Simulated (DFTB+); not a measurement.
## Polarizability calculation, with input and output: C2H4N2S2

System: C2H4N2S2 (dithiooxamide).
Method: DFTB2, R-SCC (DFTB+ 25.1).

The geometry comes from this level: GFN2-xTB.

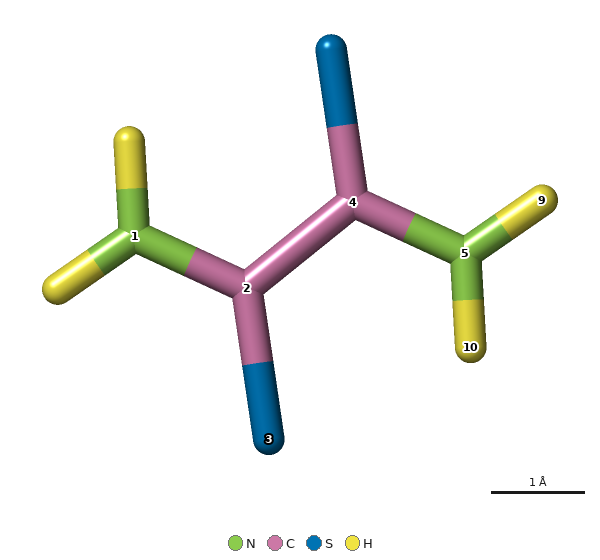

The structure (stick view, seen on its broad side; atoms are numbered from 1 in the order of the input). Bond lengths as drawn: C–C 1.48 Å, C–N 1.33 Å, C–S 1.65 Å and H–N 1.01 Å.

Key numbers

```json
{"quantity": "outcome", "value": "converged"}
{"quantity": "total energy", "value": "−14.539196 hartree"}
{"quantity": "basis functions", "value": "38"}
{"quantity": "HOMO", "value": "−5.21 eV"}
{"quantity": "LUMO", "value": "−3.66 eV"}
{"quantity": "dipole moment", "value": "0.01 D"}
{"quantity": "hardware", "value": "1 thread of Intel Xeon @ 2.50GHz (Skylake/Cascade Lake), 128 GiB of memory available, shared host"}
{"quantity": "peak memory", "value": "0.067 GiB"}
```

Input (dftb_in.hsd)
```
Geometry = xyzFormat {
  <<< "input.xyz"
}

Hamiltonian = DFTB {
  SCC = Yes
  SlaterKosterFiles = Type2FileNames {
    Prefix = "slakos/"
    Separator = ""
    Suffix = ".spl"
    LowerCaseTypeName = Yes
  }
  MaxAngularMomentum = {
    N = "p"
    C = "p"
    S = "d"
    H = "s"
  }
  SCCTolerance = 1e-09
  Filling = Fermi {
    Temperature [K] = 300
  }
}

Analysis = {
  Polarisability = {
    Static = Yes
  }
}

Options = {
  WriteResultsTag = Yes
}

InputVersion = 25.1
```

File input.xyz
```
10

N     -0.359660    -1.739770    -0.181770
C      0.368020    -0.626070    -0.131880
S      2.003810    -0.606660    -0.346640
C     -0.368150     0.626310     0.130490
N      0.359690     1.739850     0.181750
S     -2.004620     0.607310     0.342160
H      0.077840    -2.627850    -0.356770
H     -1.360360    -1.662500    -0.039630
H     -0.077290     2.627630     0.359400
H      1.360710     1.661730     0.042890
```

Launch command:
```bash
dftb+ > dftb.out
```

What the program printed
```
|  DFTB+ development version (commit: a23bfb2)

Reading input file 'dftb_in.hsd'
Parser version: 14

--------------------------------------------------------------------------------
Reading SK-files:
./slakos/nn.spl
./slakos/nc.spl
./slakos/ns.spl
./slakos/nh.spl
./slakos/cc.spl
./slakos/cs.spl
./slakos/ch.spl
./slakos/ss.spl
./slakos/sh.spl
./slakos/hh.spl
Done.

Processed input in HSD format written to 'dftb_pin.hsd'

Starting initialization...
--------------------------------------------------------------------------------
OpenMP threads:              1
Chosen random seed:          609279186
Current stacksize:           unlimited
Mode:                        Static calculation
Self consistent charges:     Yes
SCC-tolerance:                 0.100000E-08
Max. scc iterations:                    100
Shell resolved Hubbard:      No
Spin polarisation:           No
Nr. of up electrons:            17.000000
Nr. of down electrons:          17.000000
Periodic boundaries:         No
Electronic solver:           Relatively robust
Mixer:                       Broyden mixer
Mixing parameter:                  0.200000
Nr. of chrg. vec. in memory:            100
Max. SCC-cycles:                        100
Electronic temperature:              0.950045E-03 H      0.258520E-01 eV
Initial charges:             Set automatically (system chrg:   0.000E+00)
Included shells:             N:  s, p
                             C:  s, p
                             S:  s, p, d
                             H:  s
Extra options:
                             Mulliken analysis

--------------------------------------------------------------------------------

***  Geometry step: 0

 iSCC Total electronic   Diff electronic      SCC error
    1   -0.15064540E+02    0.00000000E+00    0.86396944E+00
    2   -0.15132793E+02   -0.15064540E+02    0.46393583E+00
    3   -0.15153874E+02   -0.68252803E-01    0.21255401E+00
    4   -0.15150973E+02   -0.21081621E-01    0.18271399E+00
    5   -0.15155795E+02    0.29014501E-02    0.80689031E-02
    6   -0.15155805E+02   -0.48220820E-02    0.36241630E-02
    7   -0.15155807E+02   -0.97333592E-05    0.16075670E-02
    8   -0.15155807E+02   -0.20162774E-05    0.72661677E-03
    9   -0.15155807E+02   -0.37843365E-06    0.37879962E-04
   10   -0.15155807E+02   -0.99007794E-07    0.16799326E-05
   11   -0.15155807E+02   -0.23081448E-09    0.47049879E-07
   12   -0.15155807E+02   -0.53113069E-12    0.22613058E-07
   13   -0.15155807E+02    0.53290705E-14    0.26754318E-07
   14   -0.15155807E+02   -0.71054274E-14    0.69950268E-10

Total Energy:                      -14.5391955095 H         -395.6316 eV
Extrapolated to 0K:                -14.5391955095 H         -395.6316 eV
Total Mermin free energy:          -14.5391955095 H         -395.6316 eV
Force related energy:              -14.5391955095 H         -395.6316 eV

 Perturbation calculation with respect to applied electric field

 Non-metallic system
 Polarisabilty for field along x
 Static response calculation
 SCC Iter  Error
 1         0.369857290627E+02
 2         0.969813363218E+02
 3         0.254358016087E+02
 4         0.141284143935E+01
 5         0.141896283247E+00
 6         0.233164538729E-01
 7         0.183104267329E-02
 8         0.543891961227E-03
 9         0.286053099475E-03
 10        0.419187528671E-04
 11        0.232194744143E-05
 Polarisabilty for field along y
 Static response calculation
 SCC Iter  Error
 1         0.677827295387E+01
 2         0.124845540770E+02
 3         0.532794428674E+01
 4         0.171746230653E+01
 5         0.131478050447E+00
 6         0.815455662289E-01
 7         0.127470710636E-01
 8         0.753375477682E-03
 9         0.420469632077E-03
 10        0.216679472525E-03
 11        0.908772885166E-06
 Polarisabilty for field along z
 Static response calculation
 SCC Iter  Error
 1         0.478227423053E+01
 2         0.114412562367E+02
 3         0.318785838769E+01
 4         0.427145607900E+00
 5         0.183412589017E-01
 6         0.137183064008E-01
 7         0.204138545901E-02
 8         0.927910577762E-03
 9         0.103253965073E-03
 10        0.337070391950E-04
 11        0.955432393979E-06

 Electric field polarisability (a.u.)

 Static polarisability:
  0.853218639212E+02 -0.158140048915E+01 -0.114542706693E+02
 -0.158139632866E+01  0.419098773706E+02  0.574906703481E+01
 -0.114542697899E+02  0.574906661713E+01  0.226986889514E+01

--------------------------------------------------------------------------------
--------------------------------------------------------------------------------
SCC                                    +       0.01 ( 66.8%)       0.01 ( 66.7%)
--------------------------------------------------------------------------------
Missing                                +       0.01 ( 33.2%)       0.01 ( 33.3%)
Total                                  =       0.02 (100.0%)       0.02 (100.0%)
--------------------------------------------------------------------------------
```

File detailed.out
```
Fermi distribution function

Calculation with static geometry

********************************************************************************
 iSCC Total electronic   Diff electronic      SCC error
   14   -0.15155807E+02   -0.71054274E-14    0.69950268E-10
********************************************************************************

 Total charge:    -0.00000000

 Atomic gross charges (e)
 Atom           Charge
    1      -0.21549289
    2       0.19079230
    3      -0.39537154
    4       0.19070837
    5      -0.21547167
    6      -0.39540146
    7       0.20751541
    8       0.21259045
    9       0.20753971
   10       0.21259131

Nr. of electrons (up):     34.00000000
Atom populations (up)
 Atom       Population
    1       5.21549289
    2       3.80920770
    3       6.39537154
    4       3.80929163
    5       5.21547167
    6       6.39540146
    7       0.79248459
    8       0.78740955
    9       0.79246029
   10       0.78740869

l-shell populations (up)
 Atom Sh.   l       Population
    1   1   0       1.37744006
    1   2   1       3.83805283
    2   1   0       1.19070079
    2   2   1       2.61850690
    3   1   0       1.83876946
    3   2   1       4.52730927
    3   3   2       0.02929281
    4   1   0       1.19078672
    4   2   1       2.61850490
    5   1   0       1.37743355
    5   2   1       3.83803812
    6   1   0       1.83886854
    6   2   1       4.52725471
    6   3   2       0.02927820
    7   1   0       0.79248459
    8   1   0       0.78740955
    9   1   0       0.79246029
   10   1   0       0.78740869

Orbital populations (up)
 Atom Sh.   l   m       Population  Label
    1   1   0   0       1.37744006  s
    1   2   1  -1       1.09648796  p_y
    1   2   1   0       1.62757720  p_z
    1   2   1   1       1.11398767  p_x
    2   1   0   0       1.19070079  s
    2   2   1  -1       0.86760922  p_y
    2   2   1   0       0.85299641  p_z
    2   2   1   1       0.89790127  p_x
    3   1   0   0       1.83876946  s
    3   2   1  -1       1.95098429  p_y
    3   2   1   0       1.47645453  p_z
    3   2   1   1       1.09987046  p_x
    3   3   2  -2       0.01045061  d_xy
    3   3   2  -1       0.00289087  d_yz
    3   3   2   0      -0.00290968  d_z2
    3   3   2   1       0.02270433  d_xz
    3   3   2   2      -0.00384331  d_x2-y2
    4   1   0   0       1.19078672  s
    4   2   1  -1       0.86760291  p_y
    4   2   1   0       0.85294354  p_z
    4   2   1   1       0.89795845  p_x
    5   1   0   0       1.37743355  s
    5   2   1  -1       1.09676785  p_y
    5   2   1   0       1.62747865  p_z
    5   2   1   1       1.11379162  p_x
    6   1   0   0       1.83886854  s
    6   2   1  -1       1.95098437  p_y
    6   2   1   0       1.47676085  p_z
    6   2   1   1       1.09950949  p_x
    6   3   2  -2       0.01044252  d_xy
    6   3   2  -1       0.00289512  d_yz
    6   3   2   0      -0.00295463  d_z2
    6   3   2   1       0.02275259  d_xz
    6   3   2   2      -0.00385740  d_x2-y2
    7   1   0   0       0.79248459  s
    8   1   0   0       0.78740955  s
    9   1   0   0       0.79246029  s
   10   1   0   0       0.78740869  s

Fermi level:                        -0.1631305462 H           -4.4390 eV
Band energy:                       -15.1254507206 H         -411.5845 eV
TS:                                  0.0000000000 H            0.0000 eV
Band free energy (E-TS):           -15.1254507206 H         -411.5845 eV
Extrapolated E(0K):                -15.1254507206 H         -411.5845 eV
Input / Output electrons (q):     34.0000000000     34.0000000000

Energy H0:                         -15.1899670254 H         -413.3400 eV
Energy SCC:                          0.0341597021 H            0.9295 eV
Total Electronic energy:           -15.1558073233 H         -412.4105 eV
Repulsive energy:                    0.6166118138 H           16.7789 eV
Total energy:                      -14.5391955095 H         -395.6316 eV
Extrapolated to 0:                 -14.5391955095 H         -395.6316 eV
Total Mermin free energy:          -14.5391955095 H         -395.6316 eV
Force related energy:              -14.5391955095 H         -395.6316 eV

Non-constrained calculation

SCC converged

Dipole moment:    0.00108719   -0.00076781    0.00517903 au
Dipole moment:    0.00276335   -0.00195158    0.01316378 Debye

Atomic charge derivatives (a.u.), d q / d E_x:
   1   0.111969374441E+01
   2   0.285109609210E+01
   3  -0.104310288244E+02
   4  -0.285271348294E+01
   5  -0.111960129546E+01
   6   0.104349309973E+02
   7  -0.237434455859E+00
   8   0.168560110292E+01
   9   0.235960097892E+00
  10  -0.168650397592E+01

Atomic charge derivatives (a.u.), d q / d E_y:
   1   0.198458653866E+01
   2  -0.483075245277E+00
   3   0.964130893182E+00
   4   0.484548305619E+00
   5  -0.198609861380E+01
   6  -0.967184571696E+00
   7   0.242044528704E+01
   8   0.598235115621E+00
   9  -0.241942859924E+01
  10  -0.596159110112E+00

Atomic charge derivatives (a.u.), d q / d E_z:
   1   0.108940205153E+00
   2  -0.442144426259E+00
   3   0.151352461578E+01
   4   0.433930343856E+00
   5  -0.104358414590E+00
   6  -0.149288466985E+01
   7   0.350055260939E+00
   8  -0.144475246979E+00
   9  -0.357534719744E+00
  10   0.134947051697E+00

 Electric field polarisability (a.u.)

 Static polarisability:
  0.853218639212E+02 -0.158140048915E+01 -0.114542706693E+02
 -0.158139632866E+01  0.419098773706E+02  0.574906703481E+01
 -0.114542697899E+02  0.574906661713E+01  0.226986889514E+01
```

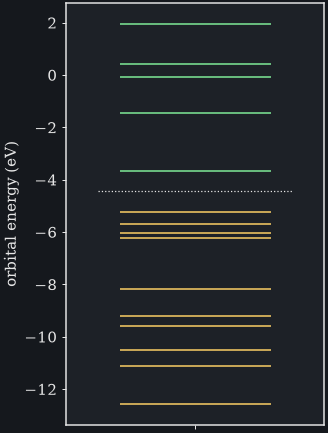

Orbital energies near the frontier; the dotted line parts filled from empty levels, and levels within 0.02 eV of each other stand side by side. Highest filled −5.21 eV, lowest empty −3.66 eV, 1.55 eV apart.

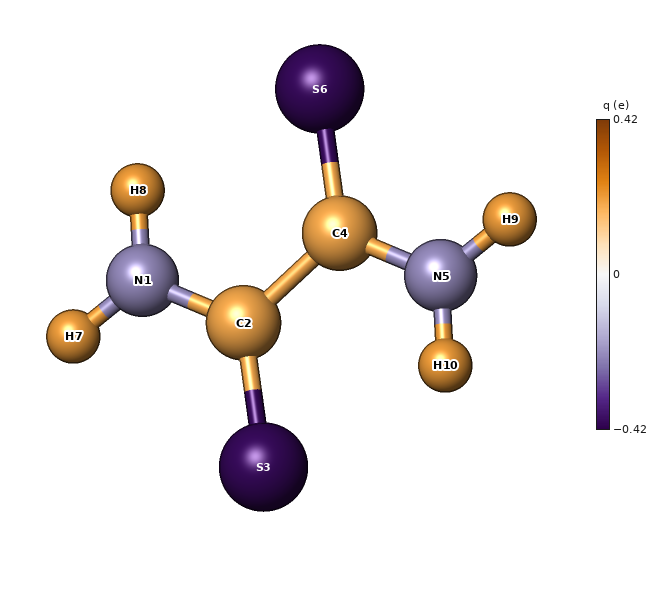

Mulliken charges, as the colour of each atom (ball-and-stick view, seen at a tilt; atoms are numbered from 1 in the order of the input). By element: N −0.22, C +0.19, S −0.40 and H +0.21 e.

The DFTB+ run behind this (10 atoms in its input) needed 0.12 s (wall time) on one thread of Intel Xeon Platinum 8259CL (Skylake/Cascade Lake). The machine was shared with other jobs.
